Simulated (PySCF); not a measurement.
## C2H (charge +1): geometry relaxation

C2H, charge +1, multiplicity 3, computed with PBE0-D3(BJ)/def2-SVP geometry optimisation, gas phase (PySCF 2.14.0).

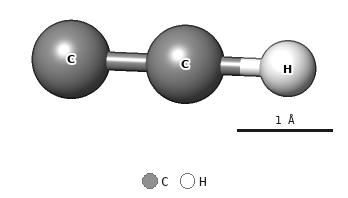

**Figure 1.** The input geometry (ball-and-stick view, seen at an oblique angle). Bond lengths as drawn: C–C 1.24 Å and C–H 1.11 Å.

Input file
```
{"job": {"xc": "PBE0", "basis": "def2-SVP", "d3": "d3bj", "grid": 1, "kind": "geom"}, "charge": 1, "multiplicity": 3}
C      1.086978     0.051447    -0.296937
C     -0.048087    -0.302131     0.039307
H      2.108103     0.368329    -0.598534
```

The first line tells a small driver script what to run in PySCF; the rest is the geometry in Å.

Hardware: 1 CPU thread, shared host.

Launch command:
```bash
OMP_NUM_THREADS=1 python <driver script> task.json out
```

What the program printed
```
step   0  E = -76.03024149  max force = 0.049200
step   1  E = -76.03128892  max force = 0.007791
step   2  E = -76.03133328  max force = 0.001238
step   3  E = -76.03133635  max force = 0.000111
optimisation converged
```

Trajectory as extended XYZ (Å, eV, eV/Å), 4 frames, from step=0 to step=3
```
3
Properties=species:S:1:pos:R:3:forces:R:3 step=0 energy=-2068.88825
C     1.0870    0.0515   -0.2969    2.5300   0.7850  -0.7490
C    -0.0481   -0.3021    0.0393   -2.0779  -0.6462   0.6164
H     2.1081    0.3683   -0.5985   -0.4521  -0.1388   0.1327
3
Properties=species:S:1:pos:R:3:forces:R:3 step=1 energy=-2068.91675
C     1.1015    0.0546   -0.3011   -0.4006  -0.1222   0.1158
C    -0.0562   -0.3069    0.0436    0.1252   0.0375  -0.0347
H     2.1009    0.3683   -0.6002    0.2754   0.0847  -0.0811
3
Properties=species:S:1:pos:R:3:forces:R:3 step=2 energy=-2068.91796
C     1.0979    0.0544   -0.3004    0.0141   0.0015  -0.0061
C    -0.0591   -0.3062    0.0446    0.0496   0.0165  -0.0130
H     2.1077    0.3682   -0.6015   -0.0636  -0.0180   0.0191
3
Properties=species:S:1:pos:R:3:forces:R:3 step=3 energy=-2068.91804
C     1.0985    0.0537   -0.3005    0.0024   0.0057  -0.0019
C    -0.0573   -0.3077    0.0452   -0.0011  -0.0026   0.0015
H     2.1052    0.3703   -0.6020   -0.0012  -0.0031   0.0003
```

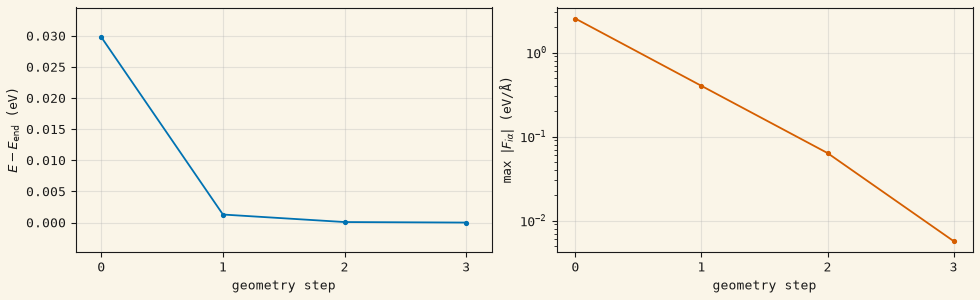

**Figure 2.** Progress of the relaxation, step by step (steps are counted from 0). The atom that moves furthest after the best rigid fit is C1 (0.012 Å). By element the largest moves are C 0.012 Å, H 0.001 Å. Among the contacts that change: C1–C2 1.236 → 1.259 Å, C1–H3 1.111 → 1.098 Å. The energy falls by 0.030 eV in 3 geometry steps. Largest force component: 2.5 eV/Å at the start, 0.0057 eV/Å at the end. (Atoms are counted from 1 in the order of the input.)

Summary

| quantity | value |
| --- | --- |
| outcome | converged |
| total energy | −76.031336 hartree |
| ⟨S²⟩ | 2.028 |
| point group | Cinfv |
| wall time | 2.2 s |
| peak memory | 0.39 GiB |

Hardware: one thread of Arm Neoverse N1. The machine was shared with other jobs.
